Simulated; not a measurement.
**Ca3Cr: a trial structure relaxed**

Where does Ca3Cr go from the start given, Cu3Au (L1_2) type (Pm-3m, No. 221)?

Method: DFT PBE, scalar-relativistic, plane waves, PAW.

## (1) Starting point

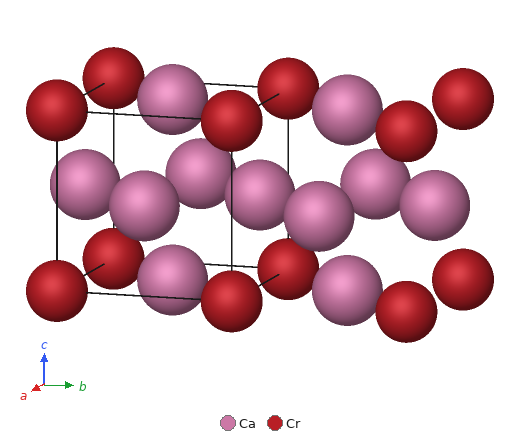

Start, viewed slightly off an axis; calcium pink, chromium red. 1×2×1 cells are drawn. Atoms on the faces are drawn again on the opposite ones.

Structure file:

```cif
data_structure
_symmetry_space_group_name_H-M 'Pm-3m'
_symmetry_Int_Tables_number 221
_cell_length_a 4.5498
_cell_length_b 4.5498
_cell_length_c 4.5498
_cell_angle_alpha 90.000
_cell_angle_beta 90.000
_cell_angle_gamma 90.000
_cell_volume 94.18
loop_
_atom_site_label
_atom_site_type_symbol
_atom_site_symmetry_multiplicity
_atom_site_Wyckoff_symbol
_atom_site_fract_x
_atom_site_fract_y
_atom_site_fract_z
_atom_site_occupancy
Ca1 Ca 3 c 0.00000 0.50000 0.50000 1
Cr1 Cr 1 a 0.00000 0.00000 0.00000 1
```

## (2) Probe: one point at the start

input.yaml

```yaml
crystal:
  lattice:
    - [4.5497931425, 0.0, 0.0]
    - [0.0, 4.5497931425, 0.0]
    - [0.0, 0.0, 4.5497931425]
  atoms:
    - { symbol: Ca, position: [0.0, 0.5, 0.5] }
    - { symbol: Ca, position: [0.5, 0.0, 0.5] }
    - { symbol: Ca, position: [0.5, 0.5, 0.0] }
    - { symbol: Cr, position: [0.0, 0.0, 0.0], spin: 3.0 }
basis:
  ecutwfc: 420
kpoints:
  mp_grid: { grid: [4, 4, 4] }
hamiltonian:
  xc: pbe
scf:
  occupations: { method: gaussian, width: 0.1 }
  lower_state_search: "off"
output:
  forces: true
  stress: true
  eigenvalues: true
  populations: true
magnetization:
  spin_polarized: true
```

Command:

```
$ dft run input.yaml --threads 1 --pin off --max-ram 2560MiB --backend cpu --events-out ev --progress --plain --runs-dir out
```

Standard output (excerpt; [...] marks lines left out):

```text
Warning: RAYON_NUM_THREADS=1 ignored (pool sized by the plan → 1); use --threads N
[...]
Pseudopotentials: kind: paw
Pseudopotential: Ca, paw, valence charge 10, recommended cutoff 420 eV (normal), Ca.paw
Pseudopotential: Cr, paw, valence charge 14, recommended cutoff 420 eV (normal), Cr.paw
Functional definition: PBE
[...]
Crystal: 4 atoms, lattice volume = 94.184 Å³
Basis set: ecut = 420 eV, 1839 PW (Γ), exchange–correlation on 64×64×64 points (8 copies of the dense FFT grid, shifted against one another)
Bands: 29, of which v1, the nominal top of the filled ones, is band 22 counted from 1 (21 counted from 0)
Symmetry: 48 space group operations
Space group: Pm-3m (ITA 221), of the structure as read, at distance tolerance 4.5e-5 Å
[...]
Fermi energy:    9.829805 eV
[...]
--- Forces (eV/Å), atoms counted from 1 ---
  atom   1  Ca     0.00000000    -0.00000000     0.00000000
  atom   2  Ca     0.00000000    -0.00000000     0.00000000
  atom   3  Ca    -0.00000000    -0.00000000     0.00000000
  atom   4  Cr    -0.00000000     0.00000000     0.00000000
[...]
--- Stress (GPa, compression-positive) ---
       13.624087       0.000000       0.000000
        0.000000      13.624087       0.000000
        0.000000       0.000000      13.624087
  P = ⅓ Tr σ = 13.6241 GPa (136.241 kbar)
--- Band table (eV; the first three rows and the last of 20) ---
[...]
--- Löwdin populations: 4 sites ---
  site symbol       q [e]    m [muB]
     0     Ca      9.1742    -0.0718
     1     Ca      9.1742    -0.0718
     2     Ca      9.1742    -0.0718
     3     Cr     14.8194     4.1938
  spilling = 0.037678 (of n_electrons = 44.000000)
```

Run time: 7.2 s. Hardware: 1 thread of Intel Xeon Platinum 8259CL at 2.50GHz (Skylake/Cascade Lake), shared host; peak memory 0.4 GiB.

Site by site:

```tsv
atom	moment in the atom's sphere (μB)	Löwdin electrons
Ca1	-0.02	9.17
Ca2	-0.02	9.17
Ca3	-0.02	9.17
Cr4	3.81	14.82
```

The Löwdin counts miss 1.66 of the 44 electrons, which the atomic orbitals do not span, so they are no charges.

Read-out: pressure 13.6 GPa, largest force 0.00 eV/Å, gap on this mesh none (metal). Stress or forces are large, so a loose relaxation on a coarse mesh comes first.

## (3) Coarse relaxation

input.yaml, as its differences from that of step 2:

```diff
@@ -9,3 +9,3 @@
     - { symbol: Ca, position: [0.5, 0.5, 0.0] }
-    - { symbol: Cr, position: [0.0, 0.0, 0.0], spin: 3.0 }
+    - { symbol: Cr, position: [0.0, 0.0, 0.0], spin: 4.19 }
 basis:
@@ -26 +26,6 @@
   spin_polarized: true
+relax:
+  adjacent_minimum: "off"
+  f_tol: 0.04
+  max_steps: 70
+  cell: { stress_tol: 0.4 }
```

Command:

```
$ dft run input.yaml --threads 1 --pin off --max-ram 2560MiB --backend cpu --events-out ev --progress --plain --runs-dir out
```

Standard output:

```text
Warning: RAYON_NUM_THREADS=1 ignored (pool sized by the plan → 1); use --threads N
Engine: dft, x86_64-unknown-linux-gnu
Pseudopotentials: kind: paw
Pseudopotential: Ca, paw, valence charge 10, recommended cutoff 420 eV (normal), Ca.paw
Pseudopotential: Cr, paw, valence charge 14, recommended cutoff 420 eV (normal), Cr.paw
Functional definition: PBE
  parameter kappa = 0.804
  parameter beta = 0.06672455060314922
  exchange = pbe_x(kappa = kappa, mu = beta*pi^2/3)
  correlation = pbe_c(beta = beta)
Crystal: 4 atoms, lattice volume = 94.184 Å³
Basis set: ecut = 420 eV, 1839 PW (Γ), exchange–correlation on 64×64×64 points (8 copies of the dense FFT grid, shifted against one another)
Bands: 29, of which v1, the nominal top of the filled ones, is band 22 counted from 1 (21 counted from 0)
Symmetry: 48 space group operations
Space group: Pm-3m (ITA 221), of the structure as read, at distance tolerance 4.5e-5 Å
Magnetic group: BNS 221.92 (UNI 1594), of the structure as read, at distance tolerance 4.5e-5 Å
k-points: 10 of 64
Non-local potential: Ca, projectors of the file, l = 0: 3, l = 1: 2, l = 2: 2
Non-local potential: Cr, projectors of the file, l = 0: 3, l = 1: 2, l = 2: 3, l = 3: 1
PAW form: soft (Blöchl's): semilocal exchange-correlation on the pseudo side does not see the compensation charge
PAW one-centre angular grid: Ca, 110 points (default); XC on 64 Gauss nodes
PAW one-centre angular grid: Cr, 590 points (default); XC on 64 Gauss nodes
Initial density: superposition of atomic densities (chi_scale 0.1, normalization cell, long waves kept (reshape's long-wave potential 0.00 eV rms))
Starting moments: Σ|m| = 4.19 μB on 1 of 4 sites
Initial wavefunctions: pseudopotential atomic-orbital guess
Functional: x = pbe(κ = 0.804, μ = 0.2195149727645171), c = pbe(β = 0.06672455060314922)
SCF iter   1: F=—  HF=-8835.081906 eV  |F-HF|=—  |Δ(HF+E_count)|=         —  Δρ=2.41e-1 (↑2.41e-1 ↓3.85e-2)  dr2=1.23e2  dr2_m=9.75e0  M=1.385 μB ∫|m|=1.387 μB  β_m=0.30  ethr=3.10e-3  ⟨swp⟩=7.8  Hψ=2808  notcnv=0
preconditioner: auto → Kerker (q_TF=auto, 2.403 Å⁻¹)  [metal: Δε(μ)=0.054 eV  Ē_g=2.794 eV  σ=0.100 eV  W_gap=0.29  n_scr=26 (ndim 8)  ℏωp=13.3 eV  f_vac=0.000  D(μ)=7.19/eV (n_scr^D=80)]
spin=Collinear: Kerker preconditioning applied to the charge; magnetization (m = ρ↑ − ρ↓) channel mixes plain (no charge-response kernel on spin).
SCF iter   2: F=—  HF=-8827.852095 eV  |F-HF|=—  |Δ(HF+E_count)|=    7.23e0  Δρ=9.11e-2 (↑8.63e-2 ↓9.11e-2)  dr2=3.06e1  dr2_m=9.09e-2  M=2.908 μB ∫|m|=3.680 μB  β_m=0.30  ethr=3.10e-3  ⟨swp⟩=4.8  Hψ=2279  notcnv=0  defer=26
SCF iter   3: F=—  HF=-8825.266917 eV  |F-HF|=—  |Δ(HF+E_count)|=    2.59e0  Δρ=1.00e-2 (↑1.00e-2 ↓9.28e-3)  dr2=7.02e-1  dr2_m=5.89e-3  M=4.017 μB ∫|m|=4.173 μB  β_m=0.30  ethr=3.10e-3  ⟨swp⟩=4.0  Hψ=1669  notcnv=0  defer=22
Mixer restart at iter 3: flushing history
spin-set hold released at iteration 3 (the charge has settled, or the pull on large starting moments outlasts its swing): the magnetisation degrees of freedom join the quasi-Newton model from the next iteration; the mixer history was flushed
SCF iter   4: F=—  HF=-8825.227263 eV  |F-HF|=—  |Δ(HF+E_count)|=   3.97e-2  Δρ=9.88e-3 (↑9.88e-3 ↓7.17e-3)  dr2=1.41e-1  dr2_m=1.21e-2  M=4.005 μB ∫|m|=4.290 μB  β_m=0.42  ethr=1.60e-3  ⟨swp⟩=2.5  Hψ=847  notcnv=0  defer=20
SCF iter   5: F=—  HF=-8825.239886 eV  |F-HF|=—  |Δ(HF+E_count)|=   1.26e-2  Δρ=4.52e-3 (↑3.55e-3 ↓4.52e-3)  dr2=8.98e-2  dr2_m=1.64e-3  M=3.982 μB ∫|m|=4.287 μB  β_m=0.51  ethr=3.21e-4  ⟨swp⟩=2.3  Hψ=1078  notcnv=0  defer=20
SCF iter   6: F=—  HF=-8825.265868 eV  |F-HF|=—  |Δ(HF+E_count)|=   2.60e-2  Δρ=3.11e-3 (↑3.11e-3 ↓1.62e-3)  dr2=1.84e-2  dr2_m=1.24e-3  M=3.969 μB ∫|m|=4.399 μB  β_m=0.74  ethr=2.04e-4  ⟨swp⟩=2.5  Hψ=825  notcnv=0  defer=20
SCF iter   7: F=—  HF=-8825.267433 eV  |F-HF|=—  |Δ(HF+E_count)|=   1.57e-3  Δρ=4.45e-4 (↑3.13e-4 ↓4.45e-4)  dr2=3.71e-4  dr2_m=5.27e-5  M=3.961 μB ∫|m|=4.414 μB  β_m=0.85  ethr=4.17e-5  ⟨swp⟩=2.0  Hψ=707  notcnv=0  defer=20
SCF iter   8: F=—  HF=-8825.267702 eV  |F-HF|=—  |Δ(HF+E_count)|=   2.69e-4  Δρ=2.16e-4 (↑1.19e-4 ↓2.16e-4)  dr2=7.93e-5  dr2_m=1.17e-5  M=3.957 μB ∫|m|=4.427 μB  β_m=0.92  ethr=8.44e-7  ⟨swp⟩=2.1  Hψ=718  notcnv=0  defer=20
SCF iter   9: F=—  HF=-8825.267751 eV  |F-HF|=—  |Δ(HF+E_count)|=   4.85e-5  Δρ=1.52e-4 (↑1.52e-4 ↓3.75e-5)  dr2=4.37e-5  dr2_m=3.31e-6  M=3.954 μB ∫|m|=4.437 μB  β_m=0.96  ethr=1.80e-7  ⟨swp⟩=2.0  Hψ=707  notcnv=0  defer=20
SCF iter  10: F=—  HF=-8825.267748 eV  |F-HF|=—  |Δ(HF+E_count)|=   2.54e-6  Δρ=1.06e-5 (↑1.06e-5 ↓6.70e-6)  dr2=1.67e-7  dr2_m=4.59e-8  M=3.953 μB ∫|m|=4.437 μB  β_m=0.98  ethr=9.94e-8  ⟨swp⟩=2.0  Hψ=642  notcnv=0  defer=20
SCF iter  11: F=-8825.267748 eV  HF=-8825.267748 eV  |F-HF|=1.05e-8  |Δ(HF+E_count)|=   2.72e-7  Δρ=5.23e-6 (↑5.23e-6 ↓2.43e-6)  dr2=4.20e-8  dr2_m=6.69e-9  M=3.952 μB ∫|m|=4.437 μB  ethr=2.27e-10  ⟨swp⟩=9.0  Hψ=2688  notcnv=0
SCF 1 converged in 11 iterations: F = -8825.267748 eV  dr2 = 4.20e-8
relax step   1: F+E_penalty+E_count = -8825.26774838 eV  Δ(F+E_penalty+E_count) = +0.000e0 eV  max|allowed force component| = 2.814e-29 eV/Å  Δτ_max = 0.0000 Å  P = +13.624 GPa  Ω = 94.184 Å³  (11 SCF iters, dr2 threshold 1.00e-7 eV, accepted)
[... from here on, the SCF cycles and remarks between the steps are left out ...]
relax step   2: F+E_penalty+E_count = -8826.15191714 eV  Δ(F+E_penalty+E_count) = -8.842e-1 eV  max|allowed force component| = 6.409e-30 eV/Å  Δτ_max = 0.0000 Å  P = +6.540 GPa  Ω = 108.640 Å³  energy of the carried Pulay correction = -1.062e-3 eV  (12 SCF iters, dr2 threshold 4.00e-7 eV, accepted)
relax step   3: F+E_penalty+E_count = -8826.54534484 eV  Δ(F+E_penalty+E_count) = -3.934e-1 eV  max|allowed force component| = 1.574e-29 eV/Å  Δτ_max = 0.0000 Å  P = +1.847 GPa  Ω = 124.286 Å³  energy of the carried Pulay correction = -2.055e-3 eV  (12 SCF iters, dr2 threshold 4.00e-7 eV, accepted)
relax step   4: F+E_penalty+E_count = -8826.58668198 eV  Δ(F+E_penalty+E_count) = -4.134e-2 eV  max|allowed force component| = 3.090e-30 eV/Å  Δτ_max = 0.0000 Å  P = -0.019 GPa  Ω = 131.740 Å³  energy of the carried Pulay correction = -2.481e-3 eV  (10 SCF iters, dr2 threshold 4.00e-7 eV, accepted)
relax step   5: F+E_penalty+E_count = -8826.64057845 eV  Δ(F+E_penalty+E_count) = -5.390e-2 eV  max|allowed force component| = 3.287e-30 eV/Å  Δτ_max = 0.0000 Å  P = +0.734 GPa  Ω = 131.740 Å³  stress off target by 7.34e-1 GPa  SCF on the basis re-selected at this cell (its energy is not comparable with the rows above)  (8 SCF iters)
relax step   6: F+E_penalty+E_count = -8826.64917693 eV  Δ(F+E_penalty+E_count) = -8.598e-3 eV  max|allowed force component| = 2.169e-29 eV/Å  Δτ_max = 0.0000 Å  P = +0.181 GPa  Ω = 134.873 Å³  energy of the carried Pulay correction = -2.559e-4 eV  (8 SCF iters, dr2 threshold 4.00e-7 eV, accepted)
relax step   7: F+E_penalty+E_count = -8826.64944096 eV  Δ(F+E_penalty+E_count) = -2.640e-4 eV  max|allowed force component| = 9.900e-29 eV/Å  Δτ_max = 0.0000 Å  P = +0.179 GPa  Ω = 134.873 Å³  stress off target by 1.79e-1 GPa  SCF on the basis re-selected at this cell (its energy is not comparable with the rows above)  (5 SCF iters)
basis re-selected at this cell: Δ(F+E_penalty+E_count) = -2.640e-4 eV, ΔP = -0.001 GPa vs the last step (what re-selecting the basis moved, of the pressure what is left beyond the Pulay correction that the steps carried, after the strain that the cell walked since its last selection, with what the two solves' SCF thresholds leave and, on support functions, any second-order correction that the steps lacked; it is no measure of the basis error at this ecutwfc). This SCF's stress stands 1.79e-1 GPa from its target on what of the cell is left free (relax.cell.stress_tol is 4.00e-1 GPa) and its largest allowed force component is 9.90e-29 eV/Å (relax.f_tol is 4.00e-2 eV/Å): within both
SCF converged after 5 iterations
Magnetization: 5.0318 μB (24.5159 up, 19.4841 down)
Absolute magnetization: 5.0458 μB (∫|ρ↑−ρ↓|, with the PAW one-centre terms)
Spin contamination: 0.1182 ħ² per cell (⟨S²⟩ above its minimum at these occupations)
Per-site moments (μB) at R_I (Å): [(0.04495933847879097, 1.4958358029731231), (0.04495933847879104, 1.4958358029731231), (0.044959338478791966, 1.4958358029731231), (4.426539154089313, 1.4958358029731231)]
Free energy (F): -8826.649441 eV
Harris-Foulkes:  -8826.649441 eV  (|F-HF|=7.79e-10)
Internal energy: -8826.632448 eV  (E = F + TS)
E sigma→0 (E₀):  -8826.640944 eV
Entropy (-TS):   -0.016993 eV (-4.248 meV/atom)
Fermi energy:    6.222446 eV
--- Per-component energies (eV) ---
  E_band       = -792.998202
  E_kinetic    = 1169.152768
  E_local      = -4483.843808  (includes V_loc(G=0)·N_el)
  E_nonlocal   = 278.299720
  E_hartree    = 1684.411300
  E_xc         = -545.044503
  E_vxc        = -683.127379  (∫ρ·V_xc dr)
  E_paw        = -3776.188189  (= ΣΔE_a)
  E_vpaw       = -442.301464  (= ΣTr[D̂ρ^β])
  E_aug_tail   = 0.000362  (compensation charges beyond the density's cutoff)
  E_ewald      = -3153.420097
  E_smearing   = -0.016993  (= −TS)
  E_closure    = -0.000000  (closes the sum)
  Σ components = -8826.649441   (vs F -8826.649441, Δ=0.00e0)
--- Forces (eV/Å), atoms counted from 1 ---
  atom   1  Ca    -0.00000000     0.00000000     0.00000000
  atom   2  Ca    -0.00000000     0.00000000     0.00000000
  atom   3  Ca    -0.00000000     0.00000000     0.00000000
  atom   4  Cr     0.00000000     0.00000000    -0.00000000
  max |Σ_I F_I| component: 1.76e-28 eV/Å
--- Stress (GPa, compression-positive) ---
        0.179238       0.000000      -0.000000
        0.000000       0.179238       0.000000
       -0.000000       0.000000       0.179238
  P = ⅓ Tr σ = 0.1792 GPa (1.792 kbar)
--- Band table (eV; the first three rows and the last of 20) ---
  k-point 0 ↑: bands = ["-66.3169", "-37.6951", "-37.6951", "-37.6951", "-35.4272", "-35.3905", "-35.3905", "-16.5207", "-16.5207", "-16.5207", "-16.3835", "-16.3835", "-16.3835", "-16.3245", "-16.3245", "-16.3245", "1.5518", "4.5534", "4.5534", "4.9026", "4.9026", "4.9026", "5.1214", "7.3385", "7.3385", "7.3385", "7.4329", "7.4329", "7.5825"]
[... 3 lines left out ...]
--- Relaxed structure (5 steps of the walk, 5 accepted, 2 SCFs on fresh bases) ---
  F+E_penalty+E_count = -8826.64944096 eV   max|allowed force component| = 9.900e-29 eV/Å   (the final SCF, on the basis selected at the relaxed cell)
  cell:  # Å, volume = 134.8730 Å³
    - [5.1283182536917336, -1.2869625617962622e-33, 7.703719777548943e-34]
    - [-1.4153578914220778e-33, 5.1283182536917336, 3.5308715647099323e-34]
    - [1.0271626370065257e-33, 2.8888949165808538e-34, 5.1283182536917336]
  atoms:
    - { symbol: Ca, position: [-8.928995998730951e-35, 0.5000000000000001, 0.5000000000000001] }
    - { symbol: Ca, position: [0.5000000000000001, 3.0865665180373855e-36, 0.5000000000000001] }
    - { symbol: Ca, position: [0.5000000000000001, 0.5000000000000001, -2.4251594070754975e-36] }
    - { symbol: Cr, position: [5.07078785129141e-36, 2.2046903700582664e-36, 2.2046903700540557e-37] }
--- Löwdin populations: 4 sites ---
  site symbol       q [e]    m [muB]
     0     Ca      9.3157    -0.0206
     1     Ca      9.3157    -0.0206
     2     Ca      9.3157    -0.0206
     3     Cr     14.5329     4.7350
  spilling = 0.034549 (of n_electrons = 44.000000)
```

Wall time 58 s (1 thread of Intel Xeon Platinum 8259CL at 2.50GHz (Skylake/Cascade Lake), shared host); peak memory 0.46 GiB.

Relaxation path:

```
step  energy from step 1 (eV/cell)  largest force component (eV/Å)  pressure (GPa)  volume (Å³)
   1                        0.0000                          0.0000           13.62        94.18
   2                       -0.8842                          0.0000            6.54       108.64
   3                       -1.2776                          0.0000            1.85       124.29
   4                       -1.3189                          0.0000           -0.02       131.74
   5                       -1.3728                          0.0000            0.73       131.74
   6                       -1.3814                          0.0000            0.18       134.87
   7                       -1.3817                          0.0000            0.18       134.87
```

Step 1 is the start. Steps 5, 7 each repeat the geometry before them on a plane-wave basis chosen anew, so the energy can jump there without any move.

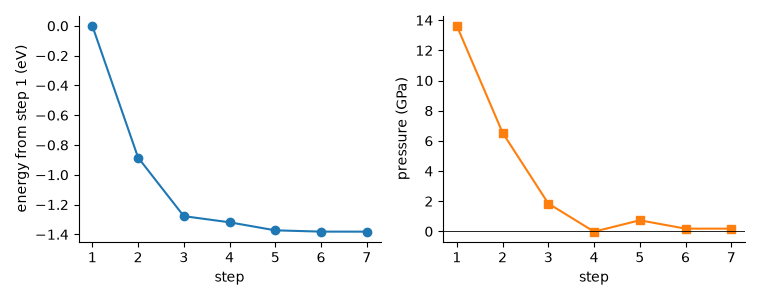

Energy and pressure along the relaxation.

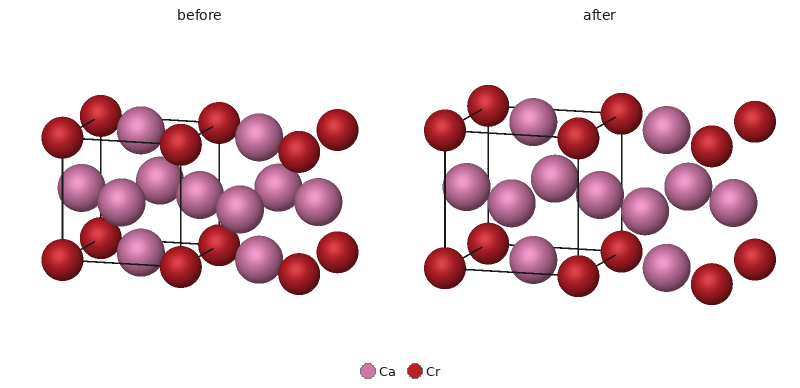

The structure before (left) and after (right) the relaxation, drawn at the same scale.

|  | before | after | change |
| --- | --- | --- | --- |
| a (Å) | 4.550 | 5.128 | +12.7 % |
| b (Å) | 4.550 | 5.128 | +12.7 % |
| c (Å) | 4.550 | 5.128 | +12.7 % |
| volume (Å³/atom) | 23.55 | 33.72 | +43.2 % |
| shortest distance (Å) | 3.217 | 3.626 | +12.7 % |
| space group (0.01 Å) | Pm-3m | Pm-3m | same |

The run keeps the 48 symmetry operations of the start, so it could not have lowered the symmetry.

Site by site:

```tsv
atom	moment in the atom's sphere (μB)	Löwdin electrons
Ca1	0.04	9.32
Ca2	0.04	9.32
Ca3	0.04	9.32
Cr4	4.43	14.53
```

The Löwdin counts miss 1.52 of the 44 electrons, which the atomic orbitals do not span, so they are no charges.

(Part 1 of 3 ends here.)
